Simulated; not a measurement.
**A failed many-body run on LaBi (honeycomb monolayer)**

What is wrong with this input for LaBi (honeycomb monolayer)?

Main program and level: unnamed code; G0W0 on PBE, plane waves, PAW.

### 1. The starting structure

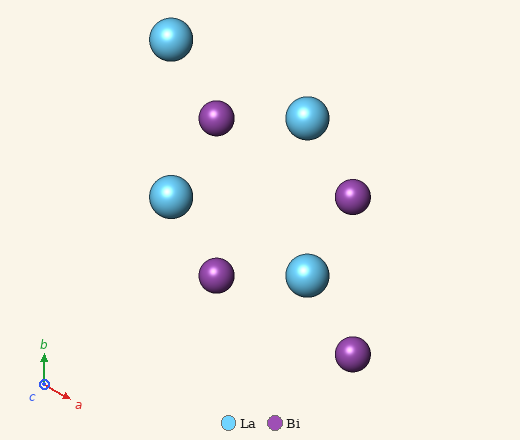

Start, viewed from above; lanthanum blue, bismuth purple. 2×2×1 cells are drawn.

The cell holds 2 atoms: 1 La and 1 Bi. Cell: a = 5.405 Å, b = 5.405 Å, c = 23.200 Å, α = 90.0°, β = 90.0°, γ = 120.0°. Vacuum lies along c.

The structure was relaxed with PBE. The runs that relaxed it are not among those shown. Spin-orbit coupling is left out unless a step names it. The default PAW set here is soft_2. Its files were made with PBE. The Coulomb interaction is cut off across the vacuum.

### 2. First try

Contents of input.yaml:

```yaml
crystal:
  lattice:
    - [5.4052815204, 0.0, 0.0]
    - [-2.7026407602, 4.6811111113, 0.0]
    - [0.0, 0.0, 23.2]
  atoms:
    - { symbol: La, position: [0.3333333333, 0.6666666667, 0.4995783289] }
    - { symbol: Bi, position: [0.6666666667, 0.3333333333, 0.5004216711] }
  periodic: [true, true, false]
kpoints:
  mp_grid: { grid: [3, 3, 1] }
hamiltonian:
  xc: pbe
scf:
  occupations: { method: fixed }
gw:
  n_empty_bands: 2
  ecut_chi: 80
  qp_bands: [v2, c2]
  qp_kpoints: band_edges
  screening: { model: contour_deformation }
```

Started as:

```sh
$ dft run input.yaml --threads 4 --pin off --max-ram 13824MiB --backend cpu --events-out ev --progress --plain --runs-dir out
```

Numbers of over 12 decimals in the logs are rounded to 6 here.

What it wrote:

```text
Engine: dft, aarch64-unknown-linux-gnu
Pseudopotentials: kind: paw
Pseudopotential: La, paw, valence charge 11, recommended cutoff 420 eV (normal), La.paw
Pseudopotential: Bi, paw, valence charge 15, recommended cutoff 420 eV (normal), Bi.paw
Functional definition: PBE
  parameter kappa = 0.804
  parameter beta = 0.066725
  exchange = pbe_x(kappa = kappa, mu = beta*pi^2/3)
  correlation = pbe_c(beta = beta)
Crystal: 2 atoms, lattice volume = 587.023 Å³
Basis set: ecut = 420 eV, 11447 PW (Γ)
Bands: 17, of which v1, the nominal top of the filled ones, is band 13 counted from 1 (12 counted from 0)
Symmetry: 6 space group operations
Space group: P3m1 (ITA 156), of the structure as read, at distance tolerance 8.4e-5 Å
k-points: 3 of 9 (time reversal used)
Non-local potential: La, projectors of the file, l = 0: 3, l = 1: 2, l = 2: 2, l = 3: 3
Non-local potential: Bi, projectors of the file, l = 0: 2, l = 1: 2, l = 2: 2, l = 3: 2
PAW form: soft (Blöchl's): semilocal exchange-correlation on the pseudo side does not see the compensation charge
PAW one-centre angular grid: La, 590 points (default); XC on 64 Gauss nodes
PAW one-centre angular grid: Bi, 590 points (default); XC on 64 Gauss nodes
Initial density: superposition of atomic densities (neutral atoms: chi_scale 0, normalization atom), corrected by the library's trained network
Initial wavefunctions: pseudopotential atomic-orbital guess
Functional: x = pbe(κ = 0.804, μ = 0.219515), c = pbe(β = 0.066725)
SCF iter   1: F=—  HF=-18646.608310 eV  |F-HF|=—  |Δ(HF+E_count)|=         —  Δρ=1.25e-3  dr2=1.65e-2  ethr=1.77e-3  ⟨swp⟩=6.3  Hψ=258  notcnv=0  defer=4
preconditioner: auto → Resta (q_TF=auto, 1.623 Å⁻¹)  ε∞=3.5  [insulator: Δε(μ)=1.328 eV  Ē_g=2.362 eV  n_scr=52 (ndim 8)  ℏωp=3.8 eV  f_vac=0.768  ε∞_Penn≈3.5  vacuum switching on, ρ_ref=4.0e-4 e/Å³]
SCF iter   2: F=—  HF=-18646.608409 eV  |F-HF|=—  |Δ(HF+E_count)|=   9.85e-5  Δρ=5.91e-4  dr2=3.21e-3  ethr=6.33e-5  ⟨swp⟩=4.3  Hψ=151  notcnv=0  defer=5
SCF iter   3: F=—  HF=-18646.609286 eV  |F-HF|=—  |Δ(HF+E_count)|=   8.77e-4  Δρ=2.87e-4  dr2=1.15e-3  ethr=1.23e-5  ⟨swp⟩=4.7  Hψ=98  notcnv=0  defer=5
SCF iter   4: F=—  HF=-18646.610146 eV  |F-HF|=—  |Δ(HF+E_count)|=   8.61e-4  Δρ=6.26e-5  dr2=6.85e-5  ethr=4.43e-6  ⟨swp⟩=4.3  Hψ=100  notcnv=0  defer=5
SCF iter   5: F=—  HF=-18646.610171 eV  |F-HF|=—  |Δ(HF+E_count)|=   2.45e-5  Δρ=2.17e-5  dr2=7.24e-6  ethr=2.63e-7  ⟨swp⟩=3.3  Hψ=101  notcnv=0  defer=4
SCF iter   6: F=—  HF=-18646.610167 eV  |F-HF|=—  |Δ(HF+E_count)|=   3.46e-6  Δρ=7.25e-6  dr2=6.85e-7  ethr=2.79e-8  ⟨swp⟩=3.0  Hψ=94  notcnv=0  defer=3
SCF iter   7: F=—  HF=-18646.610167 eV  |F-HF|=—  |Δ(HF+E_count)|=   9.61e-8  Δρ=2.46e-6  dr2=2.03e-7  ethr=3.85e-10  ⟨swp⟩=10.3  Hψ=325  notcnv=0
SCF iter   8: F=-18646.610167 eV  HF=-18646.610167 eV  |F-HF|=8.14e-9  |Δ(HF+E_count)|=   1.20e-8  Δρ=1.31e-6  dr2=1.66e-8  ethr=3.85e-10  ⟨swp⟩=3.3  Hψ=125  notcnv=0
SCF 1 converged in 8 iterations: F = -18646.610167 eV  dr2 = 1.66e-8
[...]
NSCF: frozen V_eff on 3 k-points
SCF converged after 8 iterations
Free energy (F): -18646.610167 eV
Harris-Foulkes:  -18646.610167 eV  (|F-HF|=8.14e-9)
Internal energy: -18646.610167 eV  (E = F + TS)
E sigma→0 (E₀):  -18646.610167 eV
Fermi energy:    -4.022652 eV
--- Per-component energies (eV) ---
  E_band       = -500.890672
  E_kinetic    = 493.373902
  E_local      = -14621.491496  (includes V_loc(G=0)·N_el)
  E_nonlocal   = 654.244150
  E_hartree    = 6806.086612
  E_xc         = -287.585356
  E_vxc        = -287.924559  (∫ρ·V_xc dr)
  E_paw        = -16081.284680  (= ΣΔE_a)
  E_vpaw       = -351.255351  (= ΣTr[D̂ρ^β])
  E_aug_tail   = -0.000436  (compensation charges beyond the density's cutoff)
  E_ewald      = 4390.047138
  E_smearing   = -0.000000  (= −TS)
  E_closure    = 0.000000  (closes the sum)
  Σ components = -18646.610167   (vs F -18646.610167, Δ=0.00e0)
--- Band table (eV) ---
  k-point 0: bands = [... 9 lower, -13.1877, -4.9738, -4.9738, -4.1502, -2.7384, -2.3095, -2.3095, -2.3024]
  k-point 1: bands = [... 9 lower, -12.9140, -5.1932, -4.3879, -4.3182, -2.3640, -2.3494, -2.3272, -2.3043]
  k-point 2: bands = [... 9 lower, -12.7730, -5.0064, -4.4443, -4.0227, -2.4401, -2.4207, -2.3429, -2.3246]
Error: G₀W₀ refused: the quasiparticle rows reach c2, inside the degenerate multiplet of c2 to c3 at k-index 0, which gw.n_empty_bands = 2 cuts: a row's own level would stand in its own sum at a weight under one; raise gw.n_empty_bands to 3 or more, or end gw.qp_bands at c1 or below
```

Wall time 2.3 s (4 threads of Arm Neoverse V1, shared host); peak memory 0.61 GiB.

**Diagnosis.**

The self-consistent loop converged; the step after it was not made. The program's words: G₀W₀ refused: the quasiparticle rows reach c2, inside the degenerate multiplet of c2 to c3 at k-index 0, which gw.n_empty_bands = 2 cuts: a row's own level would stand in its own sum at a weight under one; raise gw.n_empty_bands to 3 or more, or end gw.qp_bands at c1 or below

The fault: two empty bands. The screening and the self-energy are sums over empty states, and two bands hold almost none of them; where the cut also splits a degenerate level, the program refuses for that.

### 3. A better input

G0W0 replaces the xc potential by the self-energy, built once from these orbitals. Only a window of levels is corrected, while the sums run over the empty bands that the input names.

input.yaml: that of step 2 with these lines changed.

```diff
@@ -16,4 +16,4 @@
 gw:
-  n_empty_bands: 2
-  ecut_chi: 80
+  n_empty_bands: 128
+  ecut_chi: 21.0
   qp_bands: [v2, c2]
```

What it wrote:

```text
[...]
Crystal: 2 atoms, lattice volume = 587.023 Å³
Basis set: ecut = 420 eV, 11447 PW (Γ)
Bands: 17, of which v1, the nominal top of the filled ones, is band 13 counted from 1 (12 counted from 0)
[... 1 set-up line as in the run before ...]
[...]
k-points: 3 of 9 (time reversal used)
[...]
SCF iter   1: F=—  HF=-18646.608310 eV  |F-HF|=—  |Δ(HF+E_count)|=         —  Δρ=1.25e-3  dr2=1.65e-2  ethr=1.77e-3  ⟨swp⟩=6.3  Hψ=258  notcnv=0  defer=4
[...]
SCF iter   8: F=-18646.610167 eV  HF=-18646.610167 eV  |F-HF|=8.14e-9  |Δ(HF+E_count)|=   1.20e-8  Δρ=1.31e-6  dr2=1.66e-8  ethr=3.85e-10  ⟨swp⟩=3.3  Hψ=125  notcnv=0
SCF 1 converged in 8 iterations: F = -18646.610167 eV  dr2 = 1.66e-8
[...]
NSCF: frozen V_eff on 3 k-points
G₀W₀ screening: q 1/3
[... further progress lines ...]
[...]
SCF converged after 8 iterations
Free energy (F): -18646.610167 eV
[...]
0    12     -4.9738   -14.2554     1.7527   -12.3090  0.6765    -5.1701    -5.1676  root
     0    13     -4.1502   -11.6362     1.0482   -10.2488  0.7144    -4.4945    -4.4894  root
     0    14     -2.7384    -5.3830    -3.7558   -10.1636  0.7029    -1.6308    -1.7136  root
     0    15     -2.3095   -20.0694    -9.6380   -33.9252  0.5387     1.7981     1.9084  root ?
     1    12     -4.3879   -11.8534     1.0581   -10.4593  0.7010    -4.7293    -4.7239  root
     1    13     -4.3182   -14.6703     1.3009   -13.3369  0.7019    -4.3507    -4.3507  root
     1    14     -2.3640   -11.7275    -6.7719   -20.4020  0.6173     0.1800    -0.4614  root ?
     1    15     -2.3494   -19.6000    -9.2771   -33.0570  0.5455     1.6949     1.8305  root ?
     2    12     -4.4443   -12.1121     1.0815   -10.7189  0.6963    -4.7608    -4.7560  root
     2    13     -4.0227   -13.5749     1.3090   -12.0240  0.7176    -4.2671    -4.2646  root
     2    14     -2.4401    -7.8548    -3.5453   -12.5284  0.6890    -1.2111    -1.3118  root ?
     2    15     -2.4207    -7.9789    -3.7202   -12.8743  0.6839    -1.1271    -1.2455  root ?
[key lines of the parts left out:]
Fermi energy:    -4.022652 eV
```

It took 13 s on 4 threads; peak memory 1.3 GiB.

Numbers from this step:

| Item | Value |
| --- | --- |
| bands summed | 141 |
| plane waves in the screening matrix | 125 |
| q-points in the mesh | 9 |
| G0W0 gap on the mesh | 2.551 eV |
| k of the valence top | 0.3333, 0.3333, 0 |
| k of the conduction bottom | 0, 0, 0 |
| starting gap on the mesh | 1.284 eV |
| Z at the valence top | 0.7176 |
| Z at the conduction bottom | 0.7029 |
| least direct G0W0 gap on the computed points | 2.776 eV |

The gap on the mesh goes from 1.28 eV to 2.55 eV, a correction of +1.27 eV. Between the two edge states, bare exchange in place of the xc potential would open the gap by 6.33 eV, and correlation takes back 5.06 eV.

### 4. Results

| Property | Result |
| --- | --- |
| first try | the many-body step was refused after 2.3 s |
| better run | G0W0 gap on the mesh 2.55 eV (3×3×1 mesh, 128 empty bands, screening to 21 eV) |

The second run differs in: empty bands and screening cutoff (eV). Bands and cutoff are finite, so the gap is not at the basis limit. The miss can reach some tenths of an eV and take either sign; the mesh is an error of its own. Mesh or cutoff lie under what a gap needs, so these runs test behaviour and cost; their gaps are not to be quoted. Where an edge is built on 6p states of lead, bismuth or thallium, scalar-relativistic gaps usually stand too wide, by a few tenths to over one eV. Empty 4f levels lie among the conduction bands. Their place in the start is unsure; it enters the screening, and the edge itself where they lie low. The mesh in the plane is coarse for a sheet; gap and any exciton binding can still move on denser ones. The many-body steps are scalar-relativistic: spin-orbit coupling is not in them.

[Paths, hosts, dates, memory and timing lines, banners, echoed tables and standing remarks are left out of the program output.]

[Logs are printed without paths, hosts, clocks, repeated set-up lines and the standing remarks that a program may print on its own settings, such as how far it seeks lower states.]

[Runs of the session that timed out or met a known fault of the program may be left out.]

[Cells called generated may have been cut or substituted from an entry of the Crystallography Open Database or the Materials Project.]

[Hosts, paths, dates, database ids (printed as entryN), source tags and the programs' standing remarks are cut or masked in the printed files.]
